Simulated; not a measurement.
**PbS2: how the settings move a single-point run**

Question: which choices in the input matter for PbS2? The cell is built on a prototype (CdCl2 type) and needn't be the phase found in nature.

Program: an electronic-structure code. Level of theory: reference: DFT, PBEsol, plane waves, PAW. These are calculated values, not measurements.

2 further runs of the same task are left out: 2 that didn't finish.

## (1) The structure to begin with

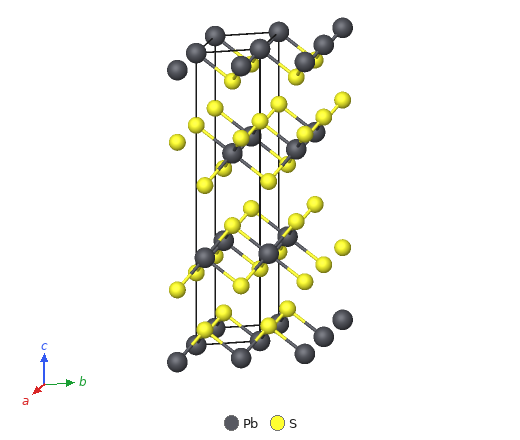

The starting structure, seen slightly off an axis (lead dark grey, sulfur yellow). 2×2×1 cells are drawn. Atoms on the faces are drawn again on the opposite ones. The cell drawn here is the conventional one.

Coordinates:

```cif
data_structure
_symmetry_space_group_name_H-M 'R-3m:H'
_symmetry_Int_Tables_number 166
_cell_length_a 3.8198
_cell_length_b 3.8198
_cell_length_c 17.6922
_cell_angle_alpha 90.000
_cell_angle_beta 90.000
_cell_angle_gamma 120.000
_cell_volume 223.55
loop_
_atom_site_label
_atom_site_type_symbol
_atom_site_symmetry_multiplicity
_atom_site_Wyckoff_symbol
_atom_site_fract_x
_atom_site_fract_y
_atom_site_fract_z
_atom_site_occupancy
Pb1 Pb 3 a 0.00000 0.00000 0.00000 1
S1 S 6 c 0.33333 0.66667 0.91391 1
```

## (2) Baseline

The input, input.yaml:

```yaml
crystal:
  lattice:
    - [1.9098773987, 1.1026682303, 5.8973836042]
    - [-1.9098773987, 1.1026682303, 5.8973836042]
    - [0.0, -2.2053364605, 5.8973836042]
  atoms:
    - { symbol: Pb, position: [0.0, 0.0, 0.0] }
    - { symbol: S, position: [0.2472450479, 0.2472450479, 0.2472450479] }
    - { symbol: S, position: [0.7527549521, 0.7527549521, 0.7527549521] }
kpoints:
  mp_grid: { grid: [6, 6, 6] }
hamiltonian:
  xc: pbesol
scf:
  occupations: { method: fermi_dirac, width: 0.02 }
  n_extra_bands: 4
output:
  forces: true
  stress: true
  eigenvalues: true
```

The run is started by

```bash
dft run input.yaml --threads 4 --pin off --max-ram 3686MiB --backend cpu --events-out ev --progress --plain --runs-dir out
```

Output (excerpt; [...] marks lines left out):

```text
Warning: RAYON_NUM_THREADS=4 ignored (pool sized by the plan → 4); use --threads N
[...]
scf.n_extra_bands = 4 over 13 filled bands (N_el = 26.0): the run solves 17 bands
[...]
Pseudopotentials: kind: paw
Pseudopotential: Pb, paw, valence charge 14, recommended cutoff 420 eV (normal), Pb.paw
Pseudopotential: S, paw, valence charge 6, recommended cutoff 420 eV (normal), S.paw
Functional definition: PBEsol
[...]
Crystal: 3 atoms, lattice volume = 74.518 Å³
Basis set: ecut = 420 eV, 1459 PW (Γ), FFT grids on a1−a3, a2−a3, a3, exchange–correlation on 54×54×90 points (8 copies of the dense FFT grid, shifted against one another)
Bands: 17, of which v1, the nominal top of the filled ones, is band 13 counted from 1 (12 counted from 0)
Symmetry: 12 space group operations
Space group: R-3m (ITA 166), of the structure as read, at distance tolerance 4.2e-5 Å
k-points: 32 of 216
[...]
SCF iter   1: F=—  HF=-13524.681478 eV  |F-HF|=—  |Δ(HF+E_count)|=         —  Δρ=4.27e-3  dr2=2.22e-2  ethr=1.77e-3  ⟨swp⟩=7.4  Hψ=3303  notcnv=0
[...]
SCF iter   6: F=-13524.673033 eV  HF=-13524.673033 eV  |F-HF|=9.41e-9  |Δ(HF+E_count)|=   1.85e-8  Δρ=5.83e-6  dr2=2.65e-8  ethr=3.85e-10  ⟨swp⟩=7.0  Hψ=2771  notcnv=0
[...]
SCF converged after 6 iterations
Free energy (F): -13524.673033 eV
[...]
E sigma→0 (E₀):  -13524.672654 eV
Entropy (-TS):   -0.000758 eV (-0.253 meV/atom)
Fermi energy:    6.191113 eV
[...]
--- Forces (eV/Å), atoms counted from 1 ---
  atom   1  Pb     0.00000000     0.00000000    -0.00000000
  atom   2  S     -0.00000000    -0.00000000    -0.03622051
  atom   3  S     -0.00000000     0.00000000     0.03622051
[...]
--- Stress (GPa, compression-positive) ---
       -0.122778       0.000000      -0.000000
        0.000000      -0.122778       0.000000
        0.000000       0.000000      -0.121745
  P = ⅓ Tr σ = -0.1224 GPa (-1.224 kbar)
--- Band table (eV; the first three rows and the last of 32) ---
  k-point 0: bands = ["-10.2274", "-10.2274", "-10.1687", "-10.1037", "-10.1037", "-7.5028", "-5.4335", "-0.2240", "5.3158", "5.3158", "5.6826", "5.6826", "5.9976", "6.4145", "9.2443", "11.0479", "11.0479"]
[...]
```

It took 0.89 s on 4 threads of Arm Neoverse V1, shared host; peak memory 0.37 GiB.

## (3) Changing settings: occupations.width 0.05

input.yaml: that of step 2 with these lines changed.

```diff
@@ -14,3 +14,3 @@
 scf:
-  occupations: { method: fermi_dirac, width: 0.02 }
+  occupations: { method: fermi_dirac, width: 0.05 }
   n_extra_bands: 4
```

The run is started by

```bash
dft run input.yaml --threads 4 --pin off --max-ram 3686MiB --backend cpu --events-out ev --progress --plain --runs-dir out
```

Output (excerpt; [...] marks lines left out):

```text
Warning: RAYON_NUM_THREADS=4 ignored (pool sized by the plan → 4); use --threads N
[...]
scf.n_extra_bands = 4 over 13 filled bands (N_el = 26.0): the run solves 17 bands
[...]
[... 4 set-up lines as earlier in the session ...]
[...]
Crystal: 3 atoms, lattice volume = 74.518 Å³
Basis set: ecut = 420 eV, 1459 PW (Γ), FFT grids on a1−a3, a2−a3, a3, exchange–correlation on 54×54×90 points (8 copies of the dense FFT grid, shifted against one another)
Bands: 17, of which v1, the nominal top of the filled ones, is band 13 counted from 1 (12 counted from 0)
[... 2 set-up lines as earlier in the session ...]
k-points: 32 of 216
[...]
SCF iter   6: F=-13524.674912 eV  HF=-13524.674912 eV  |F-HF|=7.28e-9  |Δ(HF+E_count)|=   1.98e-8  Δρ=5.34e-6  dr2=1.84e-8  ethr=3.85e-10  ⟨swp⟩=6.9  Hψ=2760  notcnv=0
[...]
SCF converged after 6 iterations
Free energy (F): -13524.674912 eV
[...]
E sigma→0 (E₀):  -13524.672597 eV
Entropy (-TS):   -0.004629 eV (-1.543 meV/atom)
Fermi energy:    6.216473 eV
[...]
--- Forces (eV/Å), atoms counted from 1 ---
  atom   1  Pb    -0.00000000     0.00000000    -0.00000000
  atom   2  S      0.00000000    -0.00000000    -0.05045890
  atom   3  S      0.00000000     0.00000000     0.05045890
[...]
--- Stress (GPa, compression-positive) ---
       -0.110758       0.000000       0.000000
        0.000000      -0.110758       0.000000
       -0.000000       0.000000      -0.087283
  P = ⅓ Tr σ = -0.1029 GPa (-1.029 kbar)
--- Band table (eV; the first three rows and the last of 32) ---
  k-point 0: bands = ["-10.2254", "-10.2254", "-10.1663", "-10.1013", "-10.1013", "-7.5044", "-5.4356", "-0.2250", "5.3146", "5.3146", "5.6814", "5.6814", "5.9941", "6.4122", "9.2437", "11.0479", "11.0479"]
[...]
```

Wall time 0.89 s (4 threads of Arm Neoverse V1, shared host); peak memory 0.37 GiB.

Changing the smearing hardly moves the energy: 0.0 meV/atom.

## (4) Changing settings: ecutwfc 500

input.yaml: that of step 2 with these lines changed.

```diff
@@ -20 +20,3 @@
   eigenvalues: true
+basis:
+  ecutwfc: 500
```

The run is started by

```bash
dft run input.yaml --threads 4 --pin off --max-ram 3686MiB --backend cpu --events-out ev --progress --plain --runs-dir out
```

Output (excerpt; [...] marks lines left out):

```text
Warning: RAYON_NUM_THREADS=4 ignored (pool sized by the plan → 4); use --threads N
[...]
scf.n_extra_bands = 4 over 13 filled bands (N_el = 26.0): the run solves 17 bands
[...]
[... 4 set-up lines as earlier in the session ...]
[...]
Crystal: 3 atoms, lattice volume = 74.518 Å³
Basis set: ecut = 500 eV, 1845 PW (Γ), FFT grids on a1−a3, a2−a3, a3, exchange–correlation on 60×60×96 points (8 copies of the dense FFT grid, shifted against one another)
Bands: 17, of which v1, the nominal top of the filled ones, is band 13 counted from 1 (12 counted from 0)
[... 2 set-up lines as earlier in the session ...]
k-points: 32 of 216
[...]
SCF iter   6: F=-13524.673902 eV  HF=-13524.673902 eV  |F-HF|=1.80e-8  |Δ(HF+E_count)|=   4.00e-8  Δρ=5.99e-6  dr2=2.96e-8  ethr=3.85e-10  ⟨swp⟩=7.0  Hψ=2842  notcnv=0
[...]
SCF converged after 6 iterations
Free energy (F): -13524.673902 eV
[...]
E sigma→0 (E₀):  -13524.673523 eV
Entropy (-TS):   -0.000758 eV (-0.253 meV/atom)
Fermi energy:    6.191020 eV
[...]
--- Forces (eV/Å), atoms counted from 1 ---
  atom   1  Pb    -0.00000000     0.00000000     0.00000000
  atom   2  S      0.00000000    -0.00000000    -0.03599334
  atom   3  S     -0.00000000     0.00000000     0.03599334
[...]
--- Stress (GPa, compression-positive) ---
       -0.124672       0.000000      -0.000000
        0.000000      -0.124672       0.000000
        0.000000       0.000000      -0.123942
  P = ⅓ Tr σ = -0.1244 GPa (-1.244 kbar)
--- Band table (eV; the first three rows and the last of 32) ---
  k-point 0: bands = ["-10.2279", "-10.2279", "-10.1692", "-10.1043", "-10.1043", "-7.5029", "-5.4335", "-0.2241", "5.3158", "5.3158", "5.6825", "5.6825", "5.9975", "6.4143", "9.2443", "11.0478", "11.0478"]
[...]
```

Wall time 1 s (4 threads of Arm Neoverse V1, shared host); peak memory 0.4 GiB.

Changing the cutoff leaves the energy as it was (-0.3 meV/atom).

## (5) Changed: ecutwfc 600

input.yaml: that of step 2 with these lines changed.

```diff
@@ -20 +20,3 @@
   eigenvalues: true
+basis:
+  ecutwfc: 600
```

The run is started by

```bash
dft run input.yaml --threads 4 --pin off --max-ram 3686MiB --backend cpu --events-out ev --progress --plain --runs-dir out
```

Output (excerpt; [...] marks lines left out):

```text
Warning: RAYON_NUM_THREADS=4 ignored (pool sized by the plan → 4); use --threads N
[...]
scf.n_extra_bands = 4 over 13 filled bands (N_el = 26.0): the run solves 17 bands
[...]
[... 4 set-up lines as earlier in the session ...]
[...]
Crystal: 3 atoms, lattice volume = 74.518 Å³
Basis set: ecut = 600 eV, 2513 PW (Γ), FFT grids on a1−a3, a2−a3, a3, exchange–correlation on 64×64×108 points (8 copies of the dense FFT grid, shifted against one another)
Bands: 17, of which v1, the nominal top of the filled ones, is band 13 counted from 1 (12 counted from 0)
[... 2 set-up lines as earlier in the session ...]
k-points: 32 of 216
[...]
SCF iter   6: F=-13524.674415 eV  HF=-13524.674415 eV  |F-HF|=1.50e-8  |Δ(HF+E_count)|=   5.46e-8  Δρ=5.83e-6  dr2=2.73e-8  ethr=3.85e-10  ⟨swp⟩=7.0  Hψ=2827  notcnv=0
[...]
SCF converged after 6 iterations
Free energy (F): -13524.674415 eV
[...]
E sigma→0 (E₀):  -13524.674036 eV
Entropy (-TS):   -0.000758 eV (-0.253 meV/atom)
Fermi energy:    6.191006 eV
[...]
--- Forces (eV/Å), atoms counted from 1 ---
  atom   1  Pb     0.00000000     0.00000000     0.00000000
  atom   2  S      0.00000000    -0.00000000    -0.03586710
  atom   3  S     -0.00000000     0.00000000     0.03586710
[...]
--- Stress (GPa, compression-positive) ---
       -0.125517       0.000000      -0.000000
        0.000000      -0.125517       0.000000
       -0.000000       0.000000      -0.124380
  P = ⅓ Tr σ = -0.1251 GPa (-1.251 kbar)
--- Band table (eV; the first three rows and the last of 32) ---
  k-point 0: bands = ["-10.2280", "-10.2280", "-10.1693", "-10.1043", "-10.1043", "-7.5029", "-5.4336", "-0.2241", "5.3158", "5.3158", "5.6825", "5.6825", "5.9975", "6.4143", "9.2442", "11.0478", "11.0478"]
[...]
```

Wall time 1.4 s (4 threads of Arm Neoverse V1, shared host); peak memory 0.42 GiB.

Changing the cutoff leaves the energy as it was (-0.5 meV/atom).

## (6) Variant: mp_grid.grid [2, 2, 2]

input.yaml: that of step 2 with these lines changed.

```diff
@@ -10,3 +10,3 @@
 kpoints:
-  mp_grid: { grid: [6, 6, 6] }
+  mp_grid: { grid: [2, 2, 2] }
 hamiltonian:
```

The run is started by

```bash
dft run input.yaml --threads 4 --pin off --max-ram 3686MiB --backend cpu --events-out ev --progress --plain --runs-dir out
```

Output (excerpt; [...] marks lines left out):

```text
Warning: RAYON_NUM_THREADS=4 ignored (pool sized by the plan → 4); use --threads N
[...]
scf.n_extra_bands = 4 over 13 filled bands (N_el = 26.0): the run solves 17 bands
[...]
[... 4 set-up lines as earlier in the session ...]
[...]
Crystal: 3 atoms, lattice volume = 74.518 Å³
Basis set: ecut = 420 eV, 1459 PW (Γ), FFT grids on a1−a3, a2−a3, a3, exchange–correlation on 54×54×90 points (8 copies of the dense FFT grid, shifted against one another)
Bands: 17, of which v1, the nominal top of the filled ones, is band 13 counted from 1 (12 counted from 0)
[... 2 set-up lines as earlier in the session ...]
k-points: 4 of 8
[...]
SCF iter   7: F=-13523.243234 eV  HF=-13523.243234 eV  |F-HF|=6.28e-8  |Δ(HF+E_count)|=   1.35e-6  Δρ=1.10e-5  dr2=6.09e-8  ethr=3.85e-10  ⟨swp⟩=4.5  Hψ=350  notcnv=0
[...]
SCF converged after 7 iterations
Free energy (F): -13523.243234 eV
[...]
E sigma→0 (E₀):  -13523.243117 eV
Entropy (-TS):   -0.000235 eV (-0.078 meV/atom)
Fermi energy:    6.198417 eV
[...]
--- Forces (eV/Å), atoms counted from 1 ---
  atom   1  Pb     0.00000000     0.00000000     0.00000000
  atom   2  S      0.00000000    -0.00000000    -0.27151192
  atom   3  S      0.00000000     0.00000000     0.27151192
[...]
--- Stress (GPa, compression-positive) ---
        9.463180      -0.000000      -0.000000
        0.000000       9.463180      -0.000000
        0.000000      -0.000000      -4.862001
  P = ⅓ Tr σ = 4.6881 GPa (46.881 kbar)
--- Band table (eV) ---
  k-point 0: bands = ["-10.1648", "-10.1648", "-10.1461", "-10.0636", "-10.0636", "-7.3985", "-5.2815", "-0.1582", "5.4636", "5.4636", "5.8343", "5.8343", "6.0736", "6.4841", "9.3141", "11.1149", "11.1149"]
[...]
```

It took 0.44 s on 4 threads of Arm Neoverse V1, shared host; peak memory 0.3 GiB.

Changing the k-point mesh moves the energy by +476.6 meV/atom, and the pressure goes from -0.1 to 4.7 GPa, the gap on the mesh goes from 0.06 to 0.26 eV and the largest force goes from 0.04 to 0.27 eV/Å. The energy is not variational in the mesh, so the sign tells nothing. A gap read on a mesh depends on which points the mesh holds, and a coarse mesh shifts the density too.

## (7) Variant: occupations.width 0.001

input.yaml: that of step 2 with these lines changed.

```diff
@@ -14,3 +14,3 @@
 scf:
-  occupations: { method: fermi_dirac, width: 0.02 }
+  occupations: { method: fermi_dirac, width: 0.001 }
   n_extra_bands: 4
```

The run is started by

```bash
dft run input.yaml --threads 4 --pin off --max-ram 3686MiB --backend cpu --events-out ev --progress --plain --runs-dir out
```

Output (excerpt; [...] marks lines left out):

```text
Warning: RAYON_NUM_THREADS=4 ignored (pool sized by the plan → 4); use --threads N
[...]
scf.n_extra_bands = 4 over 13 filled bands (N_el = 26.0): the run solves 17 bands
[...]
[... 4 set-up lines as earlier in the session ...]
[...]
Crystal: 3 atoms, lattice volume = 74.518 Å³
Basis set: ecut = 420 eV, 1459 PW (Γ), FFT grids on a1−a3, a2−a3, a3, exchange–correlation on 54×54×90 points (8 copies of the dense FFT grid, shifted against one another)
Bands: 17, of which v1, the nominal top of the filled ones, is band 13 counted from 1 (12 counted from 0)
[... 2 set-up lines as earlier in the session ...]
k-points: 32 of 216
[...]
SCF iter   7: F=-13524.672717 eV  HF=-13524.672717 eV  |F-HF|=3.61e-9  |Δ(HF+E_count)|=   1.38e-8  Δρ=3.45e-6  dr2=7.05e-9  ethr=3.85e-10  ⟨swp⟩=5.9  Hψ=2520  notcnv=0
[...]
SCF converged after 7 iterations
Free energy (F): -13524.672717 eV
[...]
E sigma→0 (E₀):  -13524.672717 eV
Fermi energy:    6.183875 eV
[...]
--- Forces (eV/Å), atoms counted from 1 ---
  atom   1  Pb     0.00000000     0.00000000    -0.00000000
  atom   2  S      0.00000000    -0.00000000    -0.02701040
  atom   3  S     -0.00000000     0.00000000     0.02701040
[...]
--- Stress (GPa, compression-positive) ---
       -0.117952       0.000000       0.000000
        0.000000      -0.117952      -0.000000
       -0.000000      -0.000000      -0.157486
  P = ⅓ Tr σ = -0.1311 GPa (-1.311 kbar)
--- Band table (eV; the first three rows and the last of 32) ---
  k-point 0: bands = ["-10.2281", "-10.2281", "-10.1697", "-10.1047", "-10.1047", "-7.5019", "-5.4323", "-0.2235", "5.3164", "5.3164", "5.6832", "5.6832", "5.9994", "6.4159", "9.2448", "11.0480", "11.0480"]
[...]
```

Wall time 0.93 s (4 threads of Arm Neoverse V1, shared host); peak memory 0.37 GiB.

Changing the smearing leaves the energy as it was (0.0 meV/atom). Cost: 7 SCF cycles against 6.

## (8) Changing settings: xc_grid 1

input.yaml: that of step 2 with these lines changed.

```diff
@@ -20 +20,3 @@
   eigenvalues: true
+basis:
+  xc_grid: 1
```

The run is started by

```bash
dft run input.yaml --threads 4 --pin off --max-ram 3686MiB --backend cpu --events-out ev --progress --plain --runs-dir out
```

Output (excerpt; [...] marks lines left out):

```text
Warning: RAYON_NUM_THREADS=4 ignored (pool sized by the plan → 4); use --threads N
[...]
scf.n_extra_bands = 4 over 13 filled bands (N_el = 26.0): the run solves 17 bands
[...]
[... 4 set-up lines as earlier in the session ...]
[...]
Crystal: 3 atoms, lattice volume = 74.518 Å³
Basis set: ecut = 420 eV, 1459 PW (Γ), FFT grids on a1−a3, a2−a3, a3
Bands: 17, of which v1, the nominal top of the filled ones, is band 13 counted from 1 (12 counted from 0)
[... 2 set-up lines as earlier in the session ...]
k-points: 32 of 216
[...]
SCF iter   1: F=—  HF=-13524.681521 eV  |F-HF|=—  |Δ(HF+E_count)|=         —  Δρ=4.27e-3  dr2=2.22e-2  ethr=1.77e-3  ⟨swp⟩=7.4  Hψ=3303  notcnv=0
[...]
SCF iter   6: F=-13524.673065 eV  HF=-13524.673065 eV  |F-HF|=9.39e-9  |Δ(HF+E_count)|=   1.75e-8  Δρ=5.82e-6  dr2=2.64e-8  ethr=3.85e-10  ⟨swp⟩=7.0  Hψ=2771  notcnv=0
[...]
SCF converged after 6 iterations
Free energy (F): -13524.673065 eV
[...]
E sigma→0 (E₀):  -13524.672686 eV
Entropy (-TS):   -0.000758 eV (-0.253 meV/atom)
Fermi energy:    6.191116 eV
[...]
--- Forces (eV/Å), atoms counted from 1 ---
  atom   1  Pb     0.00000000     0.00000000    -0.00000000
  atom   2  S      0.00000000    -0.00000000    -0.03618895
  atom   3  S      0.00000000     0.00000000     0.03618895
[...]
--- Stress (GPa, compression-positive) ---
       -0.122503       0.000000       0.000000
        0.000000      -0.122503       0.000000
        0.000000       0.000000      -0.121942
  P = ⅓ Tr σ = -0.1223 GPa (-1.223 kbar)
--- Band table (eV; the first three rows and the last of 32) ---
  k-point 0: bands = ["-10.2274", "-10.2274", "-10.1687", "-10.1037", "-10.1037", "-7.5028", "-5.4335", "-0.2240", "5.3158", "5.3158", "5.6826", "5.6826", "5.9976", "6.4145", "9.2443", "11.0479", "11.0479"]
[...]
```

It took 0.9 s on 4 threads of Arm Neoverse V1, shared host; peak memory 0.37 GiB.

Changing the numerical grids leaves the energy as it was (0.0 meV/atom).

## (9) Comparison

| run | ending | energy change | pressure (GPa) | gap (eV) | force (eV/Å) | cycles | time |
| --- | --- | --- | --- | --- | --- | --- | --- |
| reference | converged | 0 | -0.1 | 0.06 | 0.04 | 6 | 0.89 s |
| 1: occupations.width 0.05 | converged | 0.0 meV/atom (σ→0) | -0.1 | 0.06 | 0.05 | 6 | 0.89 s |
| 2: ecutwfc 500 | converged | -0.3 meV/atom | -0.1 | 0.06 | 0.04 | 6 | 1 s |
| 3: ecutwfc 600 | converged | -0.5 meV/atom | -0.1 | 0.06 | 0.04 | 6 | 1.4 s |
| 4: mp_grid.grid [2, 2, 2] | converged | +476.6 meV/atom | 4.7 | 0.26 | 0.27 | 7 | 0.44 s |
| 5: occupations.width 0.001 | converged | 0.0 meV/atom (σ→0) | -0.1 | 0.06 | 0.03 | 7 | 0.93 s |
| 6: xc_grid 1 | converged | 0.0 meV/atom | -0.1 | 0.06 | 0.04 | 6 | 0.9 s |

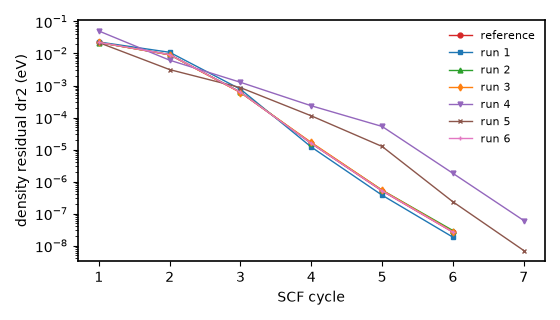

Residual by cycle in the longest SCF loop of each run; runs are numbered as in the table.

The gap of the reference lacks spin-orbit coupling, though the cell holds Pb.
